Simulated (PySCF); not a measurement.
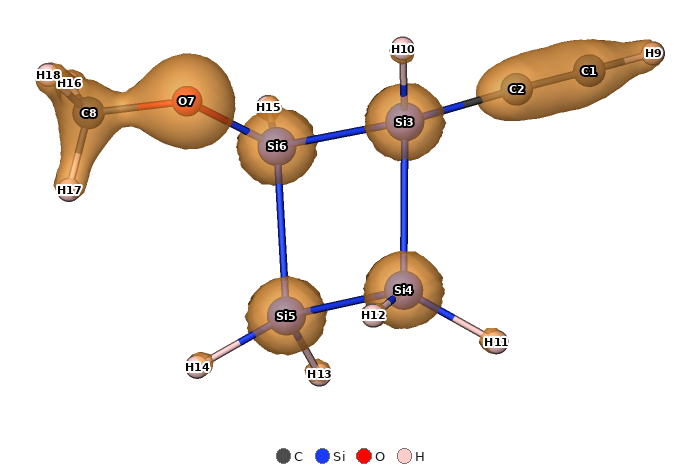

Figure 1: C3H10OSi4. Isosurface of the total electron density at 1.5 e/Å³ (orange), seen at a tilt.

Geometry: GFN2-xTB.

Level of theory: PySCF, PBE0/pcSseg-1, SCF density, gas phase, non-relativistic.

```yaml
atoms:
  - { symbol: C, position_ang: [1.6225, 3.7270, -1.1297] }
  - { symbol: C, position_ang: [1.2496, 2.7815, -0.4857] }
  - { symbol: Si, position_ang: [0.7024, 1.2935, 0.4716] }
  - { symbol: Si, position_ang: [2.2510, -0.4886, 0.1900] }
  - { symbol: Si, position_ang: [0.7242, -1.5809, -1.2436] }
  - { symbol: Si, position_ang: [-0.8820, 0.0870, -0.7720] }
  - { symbol: O, position_ang: [-1.8665, -0.4088, 0.4447] }
  - { symbol: C, position_ang: [-2.8397, -1.3966, 0.3754] }
  - { symbol: H, position_ang: [1.9400, 4.5604, -1.6892] }
  - { symbol: H, position_ang: [0.4339, 1.8567, 1.8089] }
  - { symbol: H, position_ang: [3.5675, -0.1410, -0.3638] }
  - { symbol: H, position_ang: [2.6086, -1.2199, 1.4182] }
  - { symbol: H, position_ang: [1.1574, -1.7041, -2.6430] }
  - { symbol: H, position_ang: [0.3824, -2.9735, -0.8973] }
  - { symbol: H, position_ang: [-1.7510, 0.6013, -1.8521] }
  - { symbol: H, position_ang: [-3.6111, -1.1365, -0.3547] }
  - { symbol: H, position_ang: [-2.3981, -2.3554, 0.0864] }
  - { symbol: H, position_ang: [-3.3000, -1.4958, 1.3594] }
```

> Which contacts does the surface bridge?

At this value the surface falls into twelve separate pieces. It bridges the sampled C–C (1.20 Å) and C–O (1.39 Å) contacts, where the density stays above the isovalue. It is pinched off along the sampled Si–O (1.64 Å) and C–Si (1.85 Å) contacts. On the grid the lowest density along these lines, outside the cores, is 2.8 e/Å³ (C–C, 1.20 Å), 1.8 e/Å³ (C–O, 1.39 Å), 0.96 e/Å³ (Si–O, 1.64 Å) and 0.75 e/Å³ (C–Si, 1.85 Å).

The PBE0/pcSseg-1 NMR shielding run behind this (18 atoms in its input) took 2.8 min of wall time on one thread of Intel Xeon at 2.5 GHz, with a peak memory of 0.96 GiB. The host was shared, so the time is rough.
